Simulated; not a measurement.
BSiH4OCl3: several calculations on one system

## 1. Relaxation

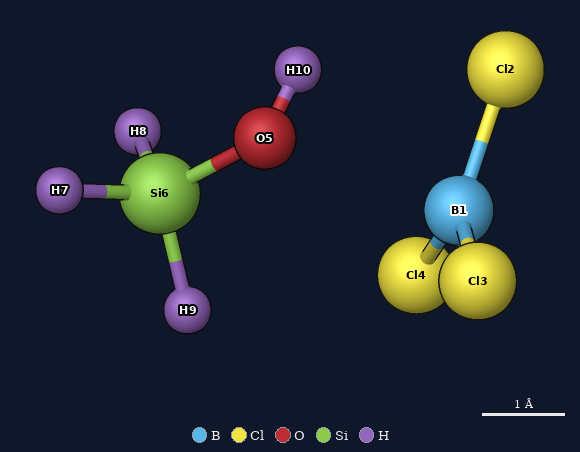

This is the input geometry for a relaxation of BSiH₄OCl₃. The picture is a ball-and-stick view, seen face on.

The run was meant to prepare an end point of a later path (reaction) calculation, from a guessed geometry; whether the relaxed structure still is that end point isn't judged here.

Theory: RKS LDA/def2-SVP.

Input
```yaml
crystal:
  periodic: [false, false, false]
  atoms:
    - { symbol: B, position_ang: [0.034803, 0.414699, 0.070489] }
    - { symbol: Cl, position_ang: [-0.002373, 0.769831, 1.856009] }
    - { symbol: Cl, position_ang: [1.5251, 0.559549, -0.788743] }
    - { symbol: Cl, position_ang: [-1.480972, 0.195147, -0.75169] }
    - { symbol: O, position_ang: [0.290708, -2.109872, 0.635017] }
    - { symbol: Si, position_ang: [-0.708653, -3.178347, -0.185146] }
    - { symbol: H, position_ang: [-0.01536, -4.50453, -0.320895] }
    - { symbol: H, position_ang: [-2.003862, -3.37457, 0.561563] }
    - { symbol: H, position_ang: [-0.988137, -2.61904, -1.551639] }
    - { symbol: H, position_ang: [0.009146, -1.776367, 1.523435] }
basis:
  gaussian: { orbitals: def2-SVP }
hamiltonian:
  xc: lda
relax:
  f_tol: 0.03
  max_steps: 50
output:
  orbitals: {}
```

Run as
```bash
dft run input.yaml --threads 4 --pin off --max-ram 5120MiB --backend cpu --events-out ev --progress --plain --runs-dir out
```

### What does the optimiser find from here?

After 14 geometry steps the energy has fallen by 15.2 kcal/mol. Largest force component: 1.2 eV/Å at the start, 0.022 eV/Å at the end. The forces were under the threshold at step 12 (counted from 0), but the run went on from there. The largest move after the best rigid fit is that of B1, 0.63 Å. By element the largest moves are B 0.63 Å, H 0.59 Å, Cl 0.50 Å, O 0.43 Å, Si 0.27 Å. Among the contacts that change: B1–O5 2.600 → 1.570 Å, B1–Si6 3.678 → 2.893 Å, Cl4–Si6 3.507 → 3.052 Å, B1–Cl4 1.738 → 1.828 Å. New bonds form, among them: B1–O5 (2.60 → 1.57 Å). Among the angles between lasting bonds that change: Cl3–B1–Cl4 121.9° → 113.2°, O5–Si6–H7 109.4° → 101.2°, H8–Si6–H9 109.8° → 115.8°. Among other motions, groups turn about O5–Si6 by about 60°.

Final geometry:

```xyz
10

B    -0.0354   -0.1871    0.2330
Cl    0.1986    0.5872    1.8690
Cl    1.2183    0.2170   -0.9877
Cl   -1.7396   -0.0625   -0.4157
O     0.1345   -1.7081    0.5818
Si   -0.7368   -2.9427   -0.3032
H     0.0041   -4.1790    0.1169
H    -2.1650   -3.0061    0.1330
H    -0.5116   -2.5991   -1.7362
H     0.2934   -1.7430    1.5574
```

The end point in the same view:

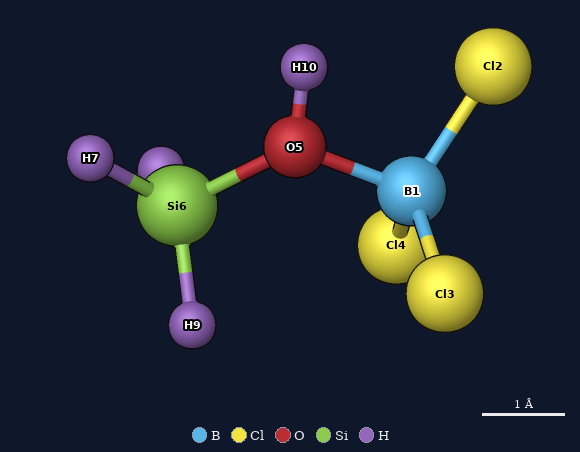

Limits of the set-up: the start holds two separate molecules, 2.6 Å apart at their closest, whose relative position is a soft coordinate and is computed without a dispersion correction.

## 2. Relaxation

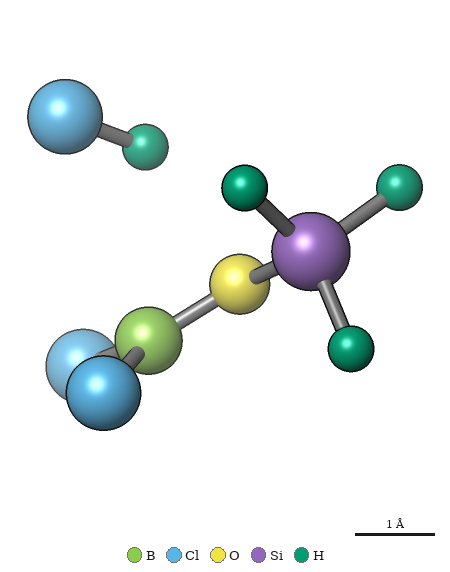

Starting structure of BSiH$_{4}$OCl$_{3}$. Style: ball-and-stick. Shown from a free direction.

The run was meant to prepare an end point of a later path (reaction) calculation, from a guessed geometry; whether the relaxed structure still is that end point isn't judged here.

These are results of RKS LDA/def2-SVP, not measurements.

Input
```yaml
crystal:
  periodic: [false, false, false]
  atoms:
    - { symbol: B, position_ang: [0.103854, -0.381859, -0.508471] }
    - { symbol: Cl, position_ang: [-0.332829, -0.457468, 2.52169] }
    - { symbol: Cl, position_ang: [1.390588, 0.785208, -0.393726] }
    - { symbol: Cl, position_ang: [-1.48709, 0.09452, -1.074697] }
    - { symbol: O, position_ang: [0.366946, -1.700833, -0.233141] }
    - { symbol: Si, position_ang: [-0.788972, -2.945839, -0.281579] }
    - { symbol: H, position_ang: [-0.033803, -4.170046, 0.141454] }
    - { symbol: H, position_ang: [-1.895428, -2.638466, 0.684503] }
    - { symbol: H, position_ang: [-1.306101, -3.097713, -1.682544] }
    - { symbol: H, position_ang: [0.643236, -1.111004, 1.874911] }
basis:
  gaussian: { orbitals: def2-SVP }
hamiltonian:
  xc: lda
relax:
  f_tol: 0.03
  max_steps: 50
```

Run as
```bash
dft run input.yaml --threads 4 --pin off --max-ram 5120MiB --backend cpu --events-out ev --progress --plain --runs-dir out
```

Q: Predict the outcome.

A: The atom that moves furthest after the best rigid fit is Cl2 (1.14 Å). Largest moves by element: Cl 1.14 Å, H 0.64 Å, O 0.31 Å, B 0.23 Å, Si 0.23 Å. Some distances before and after: B1–O5 1.373 → 1.345 Å, Cl2–H10 1.341 → 1.322 Å, O5–Si6 1.700 → 1.718 Å, Si6–H7 1.499 → 1.495 Å. Among the angles between lasting bonds that change: O5–Si6–H9 109.6° → 107.2°. Over 11 accepted moves (12 points after the start) the energy falls by 11.3 kJ/mol. The largest force component goes from 1.1 to 0.02 eV/Å. The line search rejected the trial step at point 9 of the run, counted from 0.

The structure at the end:

```xyz
10

B     0.0283   -0.2494   -0.6861
Cl    0.1506   -1.4395    2.8509
Cl    1.1934    1.0235   -0.4662
Cl   -1.4275    0.0285   -1.6270
O     0.2377   -1.4490   -0.1146
Si   -0.8406   -2.7868   -0.1265
H    -0.1418   -3.8346    0.6792
H    -2.1481   -2.3774    0.4771
H    -1.0027   -3.2129   -1.5555
H     0.6110   -1.3257    1.6171
```

After the run, drawn alike:

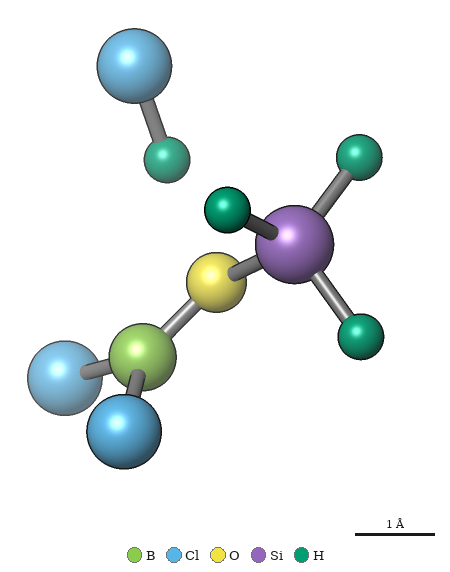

Limits of the set-up: the start holds two separate molecules, 2.2 Å apart at their closest, whose relative position is a soft coordinate and is computed without a dispersion correction.

## 3. Path

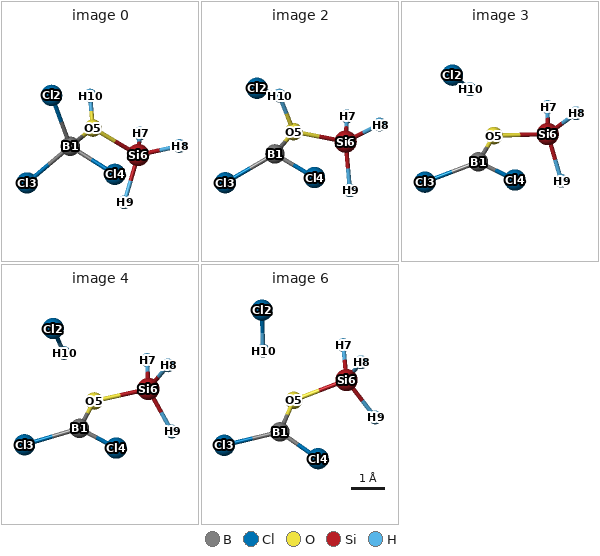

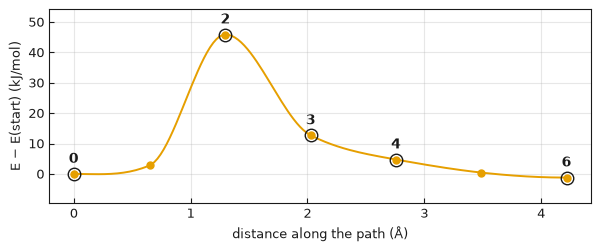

A search for the minimum-energy path of BSiH4OCl3 by the nudged elastic band. Images are numbered from 0 (start) to 6 (end). Style: ball-and-stick. Shown from a free direction.

The calculation used RKS LDA/def2-SVP. Settings: 5 movable images; climbing image; force threshold 0.05 eV/Å; iteration limit 60; starting path through a guess of the saddle point.

### What happens along the path, and what is the barrier?

The highest point, image 2, lies 45.9 kJ/mol above the start and 47.1 kJ/mol above the end; the end is at −1.2 kJ/mol relative to the start. Breaking: B1–Cl2 (1.83 → 2.20 at the top → 3.73 Å), O5–H10 (0.99 → 1.32 at the top → 1.78 Å). Forming: Cl2–H10 (2.35 → 1.48 at the top → 1.32 Å). The band converged in 20 iterations. The largest component of the band force went from 9.7 to 0.042 eV/Å. The climbing image converged on the top of the path. Its vibrational analysis gives one imaginary mode (620i cm⁻¹), as a transition state must have.

The run took 74 s on 4 threads of Arm Neoverse V2 (shared host), peak memory 0.18 GiB.
